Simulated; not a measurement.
# CH2S: geometry relaxation

The run: geometry relaxation of CH2S, SMILES C=S. Method and program: MP2/aug-cc-pVDZ, RHF.

The geometry comes from this level: PBE0-D4/def2-TZVP. Figures and captions count atoms from 1; the log counts them from 0 in places.

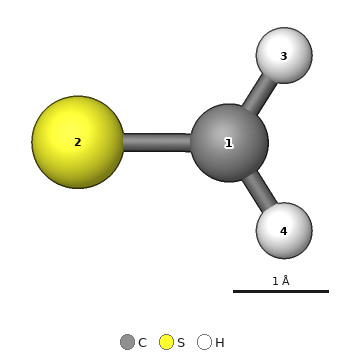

**Figure 1.** The starting structure (ball-and-stick view, seen on its broad side; atoms are numbered from 1 in the order of the input).

## Input file
```yaml
crystal:
  periodic: [false, false, false]
  atoms:
    - {symbol: C, position_ang: [-0.096100, -0.033540, -0.040190]}
    - {symbol: S, position_ang: [1.308390, 0.456540, 0.547110]}
    - {symbol: H, position_ang: [-0.972060, -0.177290, 0.593080]}
    - {symbol: H, position_ang: [-0.240220, -0.245710, -1.100000]}
basis:
  gaussian: {orbitals: aug-cc-pVDZ}
correlation: {method: mp2}
relax: {f_tol: 0.002}
output: {orbitals: {seedname: orbitals}}
```

Machine: 1 thread of Arm Neoverse V2, 24 GiB of memory available, shared host.

Launch command:
```bash
dft run in.yaml --threads 1 --pin off --max-ram 3480MiB --events-out events.jsonl --progress --plain --runs-dir runs
```

## The program's output
```
The last accepted step is kept in runs//last_step.txt (removed where the run ends without a failure and the disk answers)
Functional definition: HF
  name "HF"
  exchange = exact_x
  correlation = 0
these checks for a lower state are left out or cut short: cluster_reference
732 factors; integrals over basis functions are off by at most 1.9e-4 eV
mean field evaluation 1: about -11878.0981 eV, gradient 1.3e1 eV
mean field evaluation 2: about -11878.0982 eV, gradient 1.3e1 eV
mean field evaluation 4: about -11878.6847 eV, gradient 1.8e0 eV
mean field evaluation 8: about -11878.6953 eV, gradient 7.1e-4 eV
mean field -11878.69530210 eV, -436.5340006834 hartree, gradient 1.7e-6 eV, S^2 0.000000; 0 other end points of the search recorded, 0 dependent functions left out; unrestricted orbitals would lower it
6 core orbitals not correlated: weight in the atoms' cores, before any rotation towards them, 1.000 or more for the frozen orbitals, at most 0.000 for the correlated occupied ones
reference -11878.69530210 eV, -436.5340006834 hartree; 6, 6 occupied and 56, 56 virtual orbitals, 732 factors
second order -7.58688388 eV of doubles, -0.00000000 eV of singles
the calculation of the forces begins
relax step   1: F+E_penalty+E_count = -11886.28218598 eV  Δ(F+E_penalty+E_count) = +0.000e0 eV  max|allowed force component| = 1.260e0 eV/Å  Δτ_max = 0.0000 Å  (36 SCF iters, accepted)
these checks for a lower state are left out or cut short: starts, cluster_reference, orbital_swaps, neighbouring_geometries, increment
732 factors; integrals over basis functions are off by at most 2.0e-4 eV
mean field evaluation 16: about -11878.6877 eV, gradient 1.0e-6 eV
mean field -11878.68772440 eV, -436.5337222080 hartree, gradient 1.0e-6 eV, S^2 0.000000; 0 other end points of the search recorded, 0 dependent functions left out; unrestricted orbitals would lower it
6 core orbitals not correlated: weight in the atoms' cores, before any rotation towards them, 1.000 or more for the frozen orbitals, at most 0.000 for the correlated occupied ones
reference -11878.68772440 eV, -436.5337222080 hartree; 6, 6 occupied and 56, 56 virtual orbitals, 732 factors
second order -7.61438429 eV of doubles, -0.00000000 eV of singles
the calculation of the forces begins
relax step   2: F+E_penalty+E_count = -11886.30210869 eV  Δ(F+E_penalty+E_count) = -1.992e-2 eV  max|allowed force component| = 5.585e-1 eV/Å  Δτ_max = 0.0133 Å  (30 SCF iters, accepted)
these checks for a lower state are left out or cut short: starts, cluster_reference, orbital_swaps, neighbouring_geometries, increment
732 factors; integrals over basis functions are off by at most 2.7e-4 eV
mean field -11878.44312143 eV, -436.5247332145 hartree, gradient 3.0e-6 eV, S^2 0.000000; 0 other end points of the search recorded, 0 dependent functions left out; unrestricted orbitals would lower it
6 core orbitals not correlated: weight in the atoms' cores, before any rotation towards them, 1.000 or more for the frozen orbitals, at most 0.000 for the correlated occupied ones
reference -11878.44312143 eV, -436.5247332145 hartree; 6, 6 occupied and 56, 56 virtual orbitals, 732 factors
second order -7.69619823 eV of doubles, -0.00000000 eV of singles
the calculation of the forces begins
relax step   3: F+E_penalty+E_count = -11886.13931966 eV  Δ(F+E_penalty+E_count) = +1.628e-1 eV  max|allowed force component| = 1.752e0 eV/Å  Δτ_max = 0.1313 Å  (34 SCF iters, rejected (line search))
these checks for a lower state are left out or cut short: starts, cluster_reference, orbital_swaps, neighbouring_geometries, increment
732 factors; integrals over basis functions are off by at most 2.1e-4 eV
mean field evaluation 32: about -11878.6714 eV, gradient 8.4e-7 eV
mean field -11878.67140525 eV, -436.5331224903 hartree, gradient 8.4e-7 eV, S^2 0.000000; 0 other end points of the search recorded, 0 dependent functions left out; unrestricted orbitals would lower it
6 core orbitals not correlated: weight in the atoms' cores, before any rotation towards them, 1.000 or more for the frozen orbitals, at most 0.000 for the correlated occupied ones
reference -11878.67140525 eV, -436.5331224903 hartree; 6, 6 occupied and 56, 56 virtual orbitals, 732 factors
second order -7.63503217 eV of doubles, -0.00000000 eV of singles
the calculation of the forces begins
relax step   4: F+E_penalty+E_count = -11886.30643742 eV  Δ(F+E_penalty+E_count) = -4.329e-3 eV  max|allowed force component| = 1.535e-1 eV/Å  Δτ_max = 0.0123 Å  (31 SCF iters, accepted)
these checks for a lower state are left out or cut short: starts, cluster_reference, orbital_swaps, neighbouring_geometries, increment
732 factors; integrals over basis functions are off by at most 2.1e-4 eV
mean field -11878.67372217 eV, -436.5332076355 hartree, gradient 1.9e-6 eV, S^2 0.000000; 0 other end points of the search recorded, 0 dependent functions left out; unrestricted orbitals would lower it
6 core orbitals not correlated: weight in the atoms' cores, before any rotation towards them, 1.000 or more for the frozen orbitals, at most 0.000 for the correlated occupied ones
reference -11878.67372217 eV, -436.5332076355 hartree; 6, 6 occupied and 56, 56 virtual orbitals, 732 factors
second order -7.63349834 eV of doubles, -0.00000000 eV of singles
the calculation of the forces begins
relax step   5: F+E_penalty+E_count = -11886.30722051 eV  Δ(F+E_penalty+E_count) = -7.831e-4 eV  max|allowed force component| = 3.972e-2 eV/Å  Δτ_max = 0.0051 Å  (30 SCF iters, accepted)
these checks for a lower state are left out or cut short: starts, cluster_reference, orbital_swaps, neighbouring_geometries, increment
732 factors; integrals over basis functions are off by at most 2.1e-4 eV
mean field -11878.67273329 eV, -436.5331712947 hartree, gradient 2.7e-6 eV, S^2 0.000000; 0 other end points of the search recorded, 0 dependent functions left out; unrestricted orbitals would lower it
6 core orbitals not correlated: weight in the atoms' cores, before any rotation towards them, 1.000 or more for the frozen orbitals, at most 0.000 for the correlated occupied ones
reference -11878.67273329 eV, -436.5331712947 hartree; 6, 6 occupied and 56, 56 virtual orbitals, 732 factors
second order -7.63452067 eV of doubles, -0.00000000 eV of singles
the calculation of the forces begins
relax step   6: F+E_penalty+E_count = -11886.30725395 eV  Δ(F+E_penalty+E_count) = -3.345e-5 eV  max|allowed force component| = 2.977e-3 eV/Å  Δτ_max = 0.0012 Å  (29 SCF iters, accepted)
these checks for a lower state are left out or cut short: starts, cluster_reference, orbital_swaps, neighbouring_geometries, increment
732 factors; integrals over basis functions are off by at most 2.1e-4 eV
mean field -11878.67273066 eV, -436.5331711983 hartree, gradient 3.0e-6 eV, S^2 0.000000; 0 other end points of the search recorded, 0 dependent functions left out
6 core orbitals not correlated: weight in the atoms' cores, before any rotation towards them, 1.000 or more for the frozen orbitals, at most 0.000 for the correlated occupied ones
reference -11878.67273066 eV, -436.5331711983 hartree; 6, 6 occupied and 56, 56 virtual orbitals, 732 factors
second order -7.63452345 eV of doubles, -0.00000000 eV of singles
the calculation of the forces begins
relax step   7: F+E_penalty+E_count = -11886.30725411 eV  Δ(F+E_penalty+E_count) = -1.612e-7 eV  max|allowed force component| = 4.483e-5 eV/Å  Δτ_max = 0.0000 Å  (22 SCF iters, accepted)
these checks for a lower state are left out or cut short: cluster_reference
732 factors; integrals over basis functions are off by at most 2.1e-4 eV
mean field evaluation 64: about -11878.6727 eV, gradient 7.1e-4 eV
```

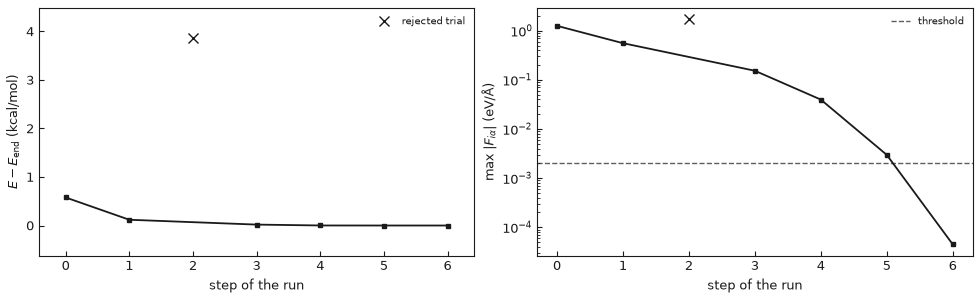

**Figure 2.** Progress of the relaxation, step by step (the first geometry is step 0 here and step 1 in the log).

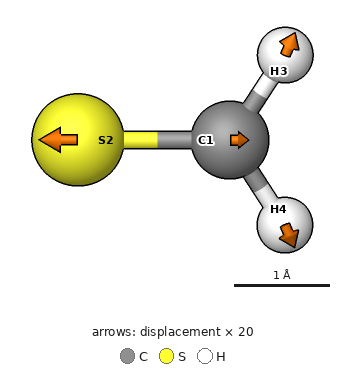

**Figure 3.** The starting structure with the displacements as orange arrows, magnified 20 times (ball-and-stick view, seen at a tilt). The two geometries are laid on each other by the best rigid fit. The energy falls by 0.58 kcal/mol in 6 geometry steps. Largest force component: 1.3 eV/Å at the start, under 0.0001 eV/Å at the end. The line search rejected the trial step at point 2 (counted from 0) and went back. The largest move after the best rigid fit is that of S2, 0.021 Å. Largest moves by element: S 0.021 Å, H 0.014 Å, C 0.010 Å. Among the contacts that change: C1–S2 1.599 → 1.631 Å, C1–H3 1.090 → 1.099 Å. (Atoms are counted from 1 in the order of the input.)

```
mean field -11878.67273066 eV, -436.5331711983 hartree, gradient 3.0e-6 eV, S^2 0.000000; 1 other end points of the search recorded, 0 dependent functions left out; unrestricted orbitals would lower it
6 core orbitals not correlated: weight in the atoms' cores, before any rotation towards them, 1.000 or more for the frozen orbitals, at most 0.000 for the correlated occupied ones
reference -11878.67273066 eV, -436.5331711983 hartree; 6, 6 occupied and 56, 56 virtual orbitals, 732 factors
second order -7.63452345 eV of doubles, -0.00000000 eV of singles
the calculation of the forces begins
Total energy: -11886.30725411 eV, -436.8137347603 hartree
Atom 0 at    -0.105240    -0.036722    -0.044008 Å, force     0.000017     0.000006     0.000011 eV/Å
Atom 1 at     1.327004     0.463026     0.554892 Å, force     0.000017     0.000006     0.000007 eV/Å
Atom 2 at    -0.981857    -0.178469     0.602801 Å, force    -0.000032    -0.000004     0.000027 eV/Å
Atom 3 at    -0.239897    -0.247835    -1.113685 Å, force    -0.000003    -0.000008    -0.000045 eV/Å
Dipole moment:    -0.308817    -0.107754    -0.129133 e Å
Checks for a lower state left out: cluster_reference
```

## Trajectory as extended XYZ (Å, eV, eV/Å), 7 frames, from step=1 to step=7
```
4
Properties=species:S:1:pos:R:3:forces:R:3 step=1 energy=-11886.28219
C    -0.0961   -0.0335   -0.0402   -1.0013  -0.3492  -0.4184
S     1.3084    0.4565    0.5471    1.2596   0.4395   0.5267
H    -0.9721   -0.1773    0.5931   -0.2463  -0.0342   0.2169
H    -0.2402   -0.2457   -1.1000   -0.0121  -0.0561  -0.3252
4
Properties=species:S:1:pos:R:3:forces:R:3 step=2 energy=-11886.30211
C    -0.0992   -0.0339   -0.0415   -0.5511  -0.2022  -0.2300
S     1.3201    0.4604    0.5520    0.5585   0.1972   0.2334
H    -0.9792   -0.1788    0.5978   -0.0340   0.0053   0.0683
H    -0.2417   -0.2477   -1.1083    0.0266  -0.0004  -0.0718
4
Properties=species:S:1:pos:R:3:forces:R:3 step=3 energy=-11886.13932 accepted=F
C    -0.0686   -0.1603   -0.0232   -0.7911   1.7523  -0.4128
S     1.3198    0.4966    0.5504   -0.0168  -0.5107   0.0134
H    -0.9963   -0.1335    0.5941    0.5142  -0.6311  -0.0552
H    -0.2548   -0.2028   -1.1213    0.2938  -0.6105   0.4547
4
Properties=species:S:1:pos:R:3:forces:R:3 step=4 energy=-11886.30644
C    -0.1097   -0.0383   -0.0459    0.1535   0.0534   0.0641
S     1.3237    0.4619    0.5535   -0.0113  -0.0039  -0.0047
H    -0.9796   -0.1770    0.6082   -0.0680  -0.0250  -0.0368
H    -0.2344   -0.2466   -1.1158   -0.0741  -0.0245  -0.0227
4
Properties=species:S:1:pos:R:3:forces:R:3 step=5 energy=-11886.30722
C    -0.1054   -0.0368   -0.0441   -0.0294  -0.0102  -0.0122
S     1.3260    0.4627    0.5545    0.0397   0.0139   0.0166
H    -0.9815   -0.1782    0.6037   -0.0011  -0.0022  -0.0115
H    -0.2390   -0.2477   -1.1141   -0.0092  -0.0014   0.0072
4
Properties=species:S:1:pos:R:3:forces:R:3 step=6 energy=-11886.30725
C    -0.1053   -0.0367   -0.0440    0.0030   0.0010   0.0013
S     1.3270    0.4630    0.5549   -0.0015  -0.0005  -0.0006
H    -0.9818   -0.1785    0.6028   -0.0014  -0.0002   0.0012
H    -0.2399   -0.2478   -1.1136   -0.0001  -0.0003  -0.0019
4
Properties=species:S:1:pos:R:3:forces:R:3 step=7 energy=-11886.30725
C    -0.1052   -0.0367   -0.0440    0.0000   0.0000   0.0000
S     1.3270    0.4630    0.5549    0.0000   0.0000   0.0000
H    -0.9819   -0.1785    0.6028    0.0000   0.0000   0.0000
H    -0.2399   -0.2478   -1.1137    0.0000   0.0000   0.0000
```

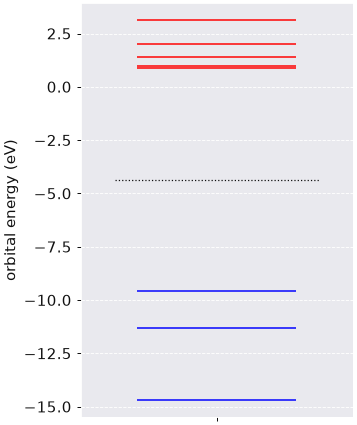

**Figure 4.** Orbital energies near the frontier (SCF reference); the dotted line parts filled from empty levels, and levels within 0.02 eV of each other stand side by side. Highest filled −9.60 eV, lowest empty 0.90 eV, 10.50 eV apart.

## Results in brief

| quantity | value |
| --- | --- |
| outcome | converged |
| total energy | −436.813735 hartree |
| SCF energy | −436.533171 hartree |
| MP2 energy | −436.813735 hartree |
| correlation energy | −0.280564 hartree |
| basis functions | 68 |
| largest force | 0.000 eV/Å |
| SCF solution under orbital rotations | stable within restricted orbitals |
| HOMO of the SCF reference | −9.60 eV |
| LUMO of the SCF reference | 0.90 eV |
| wall time | 9 s |
| peak memory | 0.13 GiB |
